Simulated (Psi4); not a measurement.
# SiHCl (SMILES [SiH]Cl): a chain of runs

Wanted: a geometry optimisation (singlet SiHCl, MP2/def2-SVPD), then a single-point energy (doublet SiHCl+, UMP2/def2-SVPD), then a structure relaxation (doublet SiHCl+, UMP2/def2-SVPD), then a single-point energy (doublet SiHCl−, UMP2/def2-SVPD), then a structure relaxation (doublet SiHCl−, UMP2/def2-SVPD) of ClHSi. 

Program for the calculation: Psi4 1.11.

### Step 1. The molecule

SiHCl: 3 atoms, total charge 0, spin state singlet. SMILES: `[SiH]Cl`. Geometry: relaxed at PBE0-D4/def2-TZVP. The run starts from this shape.

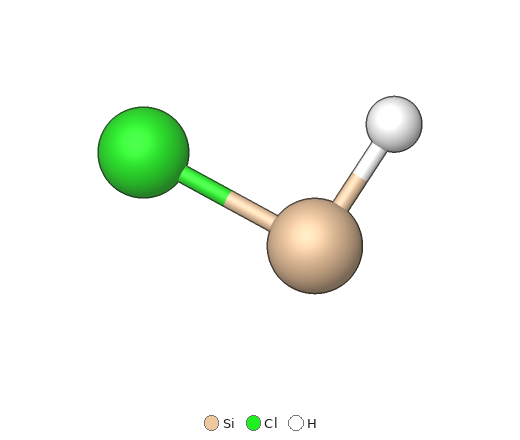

Viewed from a chosen angle; silicon light orange, chlorine green, hydrogen white.

### Step 2. A geometry optimisation at MP2/def2-SVPD (density fitting, density fitting for correlation) (run 1)

File clhsi.in:

```
memory 1600 MB

molecule mol {
  0 1
  Si
  Cl 1 R2
  H 1 R3 2 A3

  R2 = 2.077189
  R3 = 1.52916
  A3 = 94.70332
  symmetry c1
}

set basis def2-SVPD
set reference rhf
set num_frozen_docc 10

energy_value, wavefunction = optimize("mp2", return_wfn=True)
print_variables()
```

Launch:

```
psi4 -n 1 clhsi.in clhsi.out
```

clhsi.out:

```text
Psi4 1.11 release

gradient() will perform analytic gradient computation.
    SCF Algorithm Type (re)set to DF.

   => Loading Basis Set <=

    Name: DEF2-SVPD
    Role: ORBITAL
    Keyword: BASIS

         ---------------------------------------------------------
                                   SCF
                              RHF Reference
                        1 Threads,   1525 MiB Core
         ---------------------------------------------------------

  ==> Geometry <==

    Molecular point group: c1
    Full point group: Cs

    Geometry (in Angstrom), charge = 0, multiplicity = 1:

       Center              X                  Y                   Z               Mass
    ------------   -----------------  -----------------  -----------------  -----------------
         SI           0.024016413382     1.133799266542     0.000000000000    27.976926534650
         CL           0.024016413382    -0.943389733458     0.000000000000    34.968852682000
         H           -1.499994350155     1.259184665308     0.000000000000     1.007825032230

  Running in c1 symmetry.

  Rotational constants: A =      7.50030  B =      0.24524  C =      0.23747 [cm^-1]
  Rotational constants: A = 224853.30930  B =   7352.00031  C =   7119.22394 [MHz]
  Nuclear repulsion =   68.835528784326954

  Charge       = 0
  Multiplicity = 1
  Electrons    = 32
  Nalpha       = 16
  Nbeta        = 16

  ==> Algorithm <==

  SCF Algorithm Type is DF.
  DIIS enabled.
  MOM disabled.
  Fractional occupation disabled.
  Guess Type is SAD.
  Energy threshold   = 1.00e-10
  Density threshold  = 1.00e-10
  Integral threshold = 1.00e-12

  ==> Primary Basis <==

  Basis Set: DEF2-SVPD
    Blend: DEF2-SVPD
    Number of shells: 25
    Number of basis functions: 59
    Number of Cartesian functions: 63
    Spherical Harmonics?: true
    Max angular momentum: 2

   => Loading Basis Set <=

    Name: (DEF2-SVPD AUX)
    Role: JKFIT
    Keyword: DF_BASIS_SCF

  ==> Integral Setup <==

  DFHelper Memory: AOs need 0.008 GiB; user supplied 1.118 GiB.
  SCF_SUBTYPE=INCORE selected. In-core MEM_DF algorithm will be used.
  Using in-core AOs.

  ==> MemDFJK: Density-Fitted J/K Matrices <==

    J tasked:                   Yes
    K tasked:                   Yes
    wK tasked:                   No
    Memory [MiB]:              1144
    Algorithm:                 Core
    Schwarz Cutoff:           1E-12
    Mask sparsity (%):       0.2873
    Fitting Condition:        1E-10

   => Auxiliary Basis Set <=

  Basis Set: (DEF2-SVPD AUX)
    Blend: DEF2-UNIVERSAL-JKFIT
    Number of shells: 82
    Number of basis functions: 274
    Number of Cartesian functions: 330
    Spherical Harmonics?: true
    Max angular momentum: 4

  Minimum eigenvalue in the overlap matrix is 1.9008468808E-03.
  Reciprocal condition number of the overlap matrix is 3.6786208076E-04.
    Using symmetric orthogonalization.

  ==> Pre-Iterations <==

  SCF Guess: Superposition of Atomic Densities via on-the-fly atomic UHF (no occupation information).

   -------------------------
    Irrep   Nso     Nmo
   -------------------------
     A         59      59
   -------------------------
    Total      59      59
   -------------------------

  ==> Iterations <==

                           Total Energy        Delta E     RMS |[F,P]|

   @DF-RHF iter SAD:  -748.29321666149644   -7.48293e+02   0.00000e+00
   @DF-RHF iter   1:  -748.76270889369448   -4.69492e-01   2.29041e-03 DIIS/ADIIS
   @DF-RHF iter   2:  -748.77510579692728   -1.23969e-02   8.35788e-04 DIIS/ADIIS
   @DF-RHF iter   3:  -748.77687760959270   -1.77181e-03   2.14435e-04 DIIS/ADIIS
   @DF-RHF iter   4:  -748.77710116227252   -2.23553e-04   3.73668e-05 DIIS
   @DF-RHF iter   5:  -748.77711183811380   -1.06758e-05   9.94605e-06 DIIS
   @DF-RHF iter   6:  -748.77711255409679   -7.15983e-07   3.49863e-06 DIIS
   @DF-RHF iter   7:  -748.77711264884931   -9.47525e-08   9.54253e-07 DIIS
   @DF-RHF iter   8:  -748.77711265672258   -7.87327e-09   1.56103e-07 DIIS
   @DF-RHF iter   9:  -748.77711265691767   -1.95087e-10   3.38066e-08 DIIS
   @DF-RHF iter  10:  -748.77711265692687   -9.20863e-12   1.07398e-08 DIIS
   @DF-RHF iter  11:  -748.77711265692733   -4.54747e-13   2.97762e-09 DIIS
   @DF-RHF iter  12:  -748.77711265692676    5.68434e-13   6.83907e-10 DIIS
   @DF-RHF iter  13:  -748.77711265692699   -2.27374e-13   1.26437e-10 DIIS
   @DF-RHF iter  14:  -748.77711265692733   -3.41061e-13   3.19686e-11 DIIS
  Energy and wave function converged.

  ==> Post-Iterations <==

    Orbital Energies [Eh]
    ---------------------

    Doubly Occupied:

       1A   -104.803395     2A    -68.821929     3A    -10.565620
       4A     -8.039900     5A     -8.038017     6A     -8.037355
       7A     -6.186747     8A     -4.292979     9A     -4.292458
      10A     -4.290067    11A     -1.100975    12A     -0.675331
      13A     -0.524209    14A     -0.482821    15A     -0.475601
      16A     -0.349751

    Virtual:

      17A      0.009319    18A      0.089031    19A      0.095249
      20A      0.132997    21A      0.147742    22A      0.149009
      23A      0.155843    24A      0.184639    25A      0.227229
[... 10 lines of this table left out ...]
      56A      1.726752    57A      1.961243    58A      2.022041
      59A      2.364755

    Final Occupation by Irrep:
              A
    DOCC [    16 ]
    NA   [    16 ]
    NB   [    16 ]

  @DF-RHF Final Energy:  -748.77711265692733

   => Energetics <=

[... 2 lines left out ...]
    Two-Electron Energy =                 355.6583319040987021
[... 16 lines left out ...]
 Dipole Y            :         -1.5900070            2.0687757            0.4787687
[... 77 lines left out ...]
   Convergence cutoff =     1E-06
[... 50 lines left out ...]
	 Reference Energy          =    -748.7771126569273292 [Eh]
[... 2 lines left out ...]
	 Opposite-Spin Energy      =      -0.1763886234961513 [Eh]
[... 7 lines left out ...]
	 SCS Same-Spin Energy      =      -0.0177018823742911 [Eh]
[... 2 lines left out ...]
	 SCS Total Energy          =    -749.0064808874969913 [Eh]
[... 47 lines left out ...]
	   Step    Total Energy     Delta E     Max Force     RMS Force      Max Disp      RMS Disp   ~
[... 104 lines left out ...]
   @DF-RHF iter   0:  -748.77229801926728   -7.48772e+02   9.23655e-04
[... 2 lines left out ...]
   @DF-RHF iter   3:  -748.77763037428076   -1.59826e-06   7.13820e-06 DIIS
[... 2 lines left out ...]
   @DF-RHF iter   6:  -748.77763075907967   -4.60636e-09   2.01204e-07 DIIS
[... 2 lines left out ...]
   @DF-RHF iter   9:  -748.77763075940857    2.27374e-13   1.69458e-09 DIIS
[... 2 lines left out ...]
  Energy and wave function converged.
[... 13 lines left out ...]
    Nuclear Repulsion Energy =             68.1274646848441847
[... 2 lines left out ...]
    Total Energy =                       -748.7776307594093623
[... 16 lines left out ...]
 Dipole Z            :         -0.0000000            0.0000000           -0.0000000
[... 40 lines left out ...]
    CGRSolver converged.
[... 16 lines left out ...]
	 Same-Spin Energy          =      -0.0529930593677750 [Eh]
[... 2 lines left out ...]
	 Total Energy              =    -749.0070134393362196 [Eh]
[... 7 lines left out ...]
	 SCS Correlation Energy    =      -0.2293318977934794 [Eh]
[... 43 lines left out ...]
	Measures of convergence in internal coordinates in au.
[... 76 lines left out ...]
                           Total Energy        Delta E     RMS |[F,P]|
[... 3 lines left out ...]
   @DF-RHF iter   2:  -748.77768447656524   -4.52466e-06   1.59943e-05 DIIS
[... 2 lines left out ...]
   @DF-RHF iter   5:  -748.77768524537828   -1.58245e-08   4.64658e-07 DIIS
[... 2 lines left out ...]
   @DF-RHF iter   8:  -748.77768524741487   -2.16005e-12   4.30447e-09 DIIS
[... 2 lines left out ...]
   @DF-RHF iter  11:  -748.77768524741532   -2.27374e-13   8.02770e-11 DIIS
[... 10 lines left out ...]
  @DF-RHF Final Energy:  -748.77768524741532
[... 5 lines left out ...]
    Two-Electron Energy =                 354.6270934556618499
[... 16 lines left out ...]
 Dipole Y            :         -1.5159476            2.1007998            0.5848522
[... 29 lines left out ...]
             Iter  Converged  Remaining    Residual
[... 27 lines left out ...]
	 Singles Energy            =      -0.0000000000000000 [Eh]
[... 2 lines left out ...]
	 Correlation Energy        =      -0.2293926952187695 [Eh]
[... 7 lines left out ...]
	 SCS Opposite-Spin Energy  =      -0.2117203346571250 [Eh]
[... 42 lines left out ...]
	                                 ==> Convergence Check <==
[... 8 lines left out ...]
	  Convergence Criteria     1.00e-06 *    3.00e-04 *             o    1.20e-03 *             o
[... 72 lines left out ...]
   @DF-RHF iter   1:  -748.77768950147492   -4.91758e-04   3.75093e-06 DIIS
[... 2 lines left out ...]
   @DF-RHF iter   4:  -748.77768957905676   -3.88991e-09   1.48716e-07 DIIS
[... 2 lines left out ...]
   @DF-RHF iter   7:  -748.77768957927515   -3.41061e-13   2.38302e-09 DIIS
[... 2 lines left out ...]
   @DF-RHF iter  10:  -748.77768957927583    3.41061e-13   4.58233e-11 DIIS
[... 31 lines left out ...]
  @DF-RHF Final Energy:  -748.77768957927583
[... 5 lines left out ...]
    Two-Electron Energy =                 354.5987188359281390
[... 16 lines left out ...]
 Dipole Y            :         -1.5188543            2.1045997            0.5857455
[... 29 lines left out ...]
             Iter  Converged  Remaining    Residual
[... 11 lines left out ...]
    CGRSolver converged.

   => Auxiliary Basis Set <=

  Basis Set: (DEF2-SVPD AUX)
    Blend: DEF2-UNIVERSAL-JKFIT
    Number of shells: 82
    Number of basis functions: 274
    Number of Cartesian functions: 330
    Spherical Harmonics?: true
    Max angular momentum: 4

	-----------------------------------------------------------
	 ==================> DF-MP2 Energies <====================
	-----------------------------------------------------------
	 Reference Energy          =    -748.7776895792758296 [Eh]
	 Singles Energy            =      -0.0000000000000000 [Eh]
	 Same-Spin Energy          =      -0.0529541829349502 [Eh]
	 Opposite-Spin Energy      =      -0.1764349740254098 [Eh]
	 Correlation Energy        =      -0.2293891569603600 [Eh]
	 Total Energy              =    -749.0070787362361671 [Eh]
	-----------------------------------------------------------
	 ================> DF-SCS-MP2 Energies <==================
	-----------------------------------------------------------
	 SCS Same-Spin Scale       =       0.3333333333333333 [-]
	 SCS Opposite-Spin Scale   =       1.2000000000000000 [-]
	 SCS Same-Spin Energy      =      -0.0176513943116501 [Eh]
	 SCS Opposite-Spin Energy  =      -0.2117219688304917 [Eh]
	 SCS Correlation Energy    =      -0.2293733631421418 [Eh]
	 SCS Total Energy          =    -749.0070629424179742 [Eh]
	-----------------------------------------------------------

  -Total Gradient:
     Atom            X                  Y                   Z
    ------   -----------------  -----------------  -----------------
       1        0.000014008498    -0.000027203514    -0.000000000000
       2        0.000005753580     0.000017529506     0.000000000000
       3       -0.000019762078     0.000009674008    -0.000000000000

	total time  =          0 seconds =       0.00 minutes

    			-----------------------------------------

    			 OPTKING 3.0: for geometry optimizations

    			        with contributions from

    			-----------------------------------------

	                            ===> Fragment 1 <==

	 Z (Atomic Numbers)          Masses                          Geom
	      14.000000            27.976927          0.04508186  2.18238694  0.00000000
	      17.000000            34.968853          0.04508186 -1.81573013  0.00000000
	       1.000000             1.007825         -2.81567974  2.41859484  0.00000000

	 - Coordinate -           - BOHR/RAD -       - ANG/DEG -
	 R(1,2)           =         3.998117           2.115712
	 R(1,3)           =         2.870497           1.519001
	 B(2,1,3)         =         1.653178          94.720102

	        --- Internal Coordinate Step in ANG or DEG, aJ/ANG or AJ/DEG ---
	-------------------------------------------------------------------------------
	           Coordinate      Previous         Force          Change          New
	           ----------      --------        ------          ------        ------
	               R(1,2)       2.11571        0.00014        0.00007       2.11578
	               R(1,3)       1.51900       -0.00017       -0.00007       1.51893
	             B(2,1,3)      94.72010       -0.00000       -0.00745      94.71265
	-------------------------------------------------------------------------------

	                                 ==> Convergence Check <==

	Measures of convergence in internal coordinates in au.

	Criteria marked as inactive (o), active & met (*), and active & unmet ( ).

	----------------------------------------------------------------------------------------------
	   Step    Total Energy     Delta E     Max Force     RMS Force      Max Disp      RMS Disp
	----------------------------------------------------------------------------------------------
	  Convergence Criteria     1.00e-06 *    3.00e-04 *             o    1.20e-03 *             o
	----------------------------------------------------------------------------------------------
	     4    -749.00707874   -7.94e-07 *    2.30e-05 *    2.05e-05 o    1.32e-04 *    1.29e-04 o  ~
	----------------------------------------------------------------------------------------------

Next Geometry in Ang
	Fragment 1 (Ang)

	   Si   0.0238566937   1.1549448147   0.0000000000
	   Cl   0.0237985027  -0.9608328867   0.0000000000
	    H  -1.4899361687   1.2797797684   0.0000000000

    Final optimized geometry and variables:
    Molecular point group: c1
    Full point group: Cs

    Geometry (in Angstrom), charge = 0, multiplicity = 1:

    SI
    CL            1          R2
    H             1          R3      2          A3

    A3        =   94.7201015187
    R2        =    2.1157124433
    R3        =    1.5190014184

  Variable Map:
  ----------------------------------------------------------------------------
  "CURRENT CORRELATION ENERGY"           =>      -0.229389156960
  "CURRENT ENERGY"                       =>    -749.007078736236
  "CURRENT REFERENCE ENERGY"             =>    -748.777689579276
  "CUSTOM SCS-MP2 CORRELATION ENERGY"    =>      -0.229373363142
  "CUSTOM SCS-MP2 TOTAL ENERGY"          =>    -749.007062942418
  "DD SOLVATION ENERGY"                  =>       0.000000000000
  "HF KINETIC ENERGY"                    =>     748.502996083135
  "HF POTENTIAL ENERGY"                  =>   -1497.280685662410
  "HF TOTAL ENERGY"                      =>    -748.777689579276
  "HF VIRIAL RATIO"                      =>       2.000366990510
  "MP2 CORRELATION ENERGY"               =>      -0.229389156960
  "MP2 DOUBLES ENERGY"                   =>      -0.229389156960
  "MP2 OPPOSITE-SPIN CORRELATION ENERGY" =>      -0.176434974025
  "MP2 SAME-SPIN CORRELATION ENERGY"     =>      -0.052954182935
  "MP2 SINGLES ENERGY"                   =>      -0.000000000000
  "MP2 TOTAL ENERGY"                     =>    -749.007078736236
  "NUCLEAR REPULSION ENERGY"             =>      67.731949647771
  "ONE-ELECTRON ENERGY"                  =>   -1171.108358062975
  "OPTIMIZATION ITERATIONS"              =>       4.000000000000
  "PCM POLARIZATION ENERGY"              =>       0.000000000000
  "PE ENERGY"                            =>       0.000000000000
  "SCF ITERATION ENERGY"                 =>    -748.777689579276
  "SCF ITERATIONS"                       =>      10.000000000000
  "SCF TOTAL ENERGY"                     =>    -748.777689579276
  "SCS-MP2 CORRELATION ENERGY"           =>      -0.229373363142
  "SCS-MP2 TOTAL ENERGY"                 =>    -749.007062942418
  "TWO-ELECTRON ENERGY"                  =>     354.598718835928

  Array Variable Map:
  ----------------------------------------------------------------------------
  "CURRENT DIPOLE"                       =>      -0.176728954662 ... -0.000000000000 1 by 3
  "CURRENT GRADIENT"                     =>       0.000014008498 ... -0.000000000000 3 by 3
  "MP2 TOTAL GRADIENT"                   =>       0.000014008498 ... -0.000000000000 3 by 3
  "SCF DIPOLE"                           =>      -0.176728954662 ... -0.000000000000 1 by 3
  "SCF TOTAL ENERGIES"                   =>    -748.777197743612 ... -748.777689579276 1 by 11

    Psi4 run time: 0:00:03.00

[set-up sections that repeat, and orbital energies of the middle runs, are left out above]
```

Standard output:

```text
Optimizer: Optimization complete!
```

It took 3.9 s on 1 thread of Intel Xeon 6975P-C (Granite Rapids), shared host; peak memory 0.23 GiB.

Steps, from the record of the run:

| step | energy from the first frame kept (eV) | largest force (eV/Å) |
| --- | --- | --- |
| 0 | 0.0000 | 0.6455 |
| 1 | -0.0111 | 0.2442 |
| 2 | -0.0128 | 0.0162 |
| 3 | -0.0128 | 0.0016 |

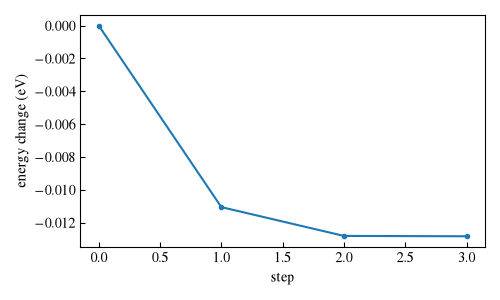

Energy along the run.

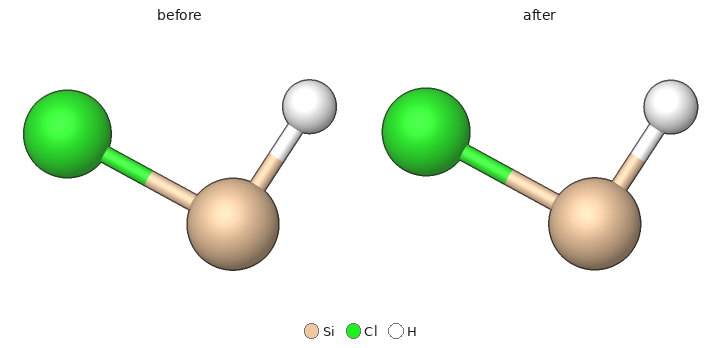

Before and after, at one scale.

After the run. Bond lengths: Si1–Cl2 2.116 Å, Si1–H3 1.519 Å. Angles: Cl2–Si1–H3 94.7°.

### Step 3. The doublet cation: a single-point energy at UMP2/def2-SVPD (density fitting, density fitting for correlation) (run 2)

File input.dat:

```
memory 1.6 GB

molecule {
  1 2
  Si    -0.566806     0.573024    -0.243773
  Cl     1.290736     0.350829     0.744359
  H     -0.744836    -0.911723    -0.510602
  symmetry c1
}

set basis def2-SVPD
set reference uhf
set num_frozen_docc 10

result, w = energy('mp2', return_wfn=True)
```

Launch:

```
psi4 -n 1 input.dat output.dat
```

output.dat, shortened:

```text
[...]
  Running in c1 symmetry.
[...]
  Nuclear repulsion =   67.731957425886478
[...]
  Multiplicity = 2
[...]
  Nalpha       = 16
  Nbeta        = 15
[...]
    Number of basis functions: 59
[...]
   @DF-UHF iter   1:  -748.39488402957556   -1.40701e-01   4.07169e-03 DIIS/ADIIS
[...]
   @DF-UHF iter  16:  -748.45575882914034   -5.91172e-12   9.42362e-09 DIIS
[...]
   @S^2 Observed:                7.715067734E-01
[...]
  @DF-UHF Final Energy:  -748.45575882914034
   => Energetics <=
    Nuclear Repulsion Energy =             67.7319574258864776
    One-Electron Energy =               -1162.3573286957155233
    Two-Electron Energy =                 346.1696124406886383
    Total Energy =                       -748.4557588291403363
  UHF NO Occupations:
  HONO-2 :   14  A 1.9974337
  HONO-1 :   15  A 1.9921069
[...]
```

Wall time 1.9 s (1 thread of Intel Xeon 6975P-C (Granite Rapids), shared host); peak memory 0.19 GiB.

(Part 1 of 3 ends here.)
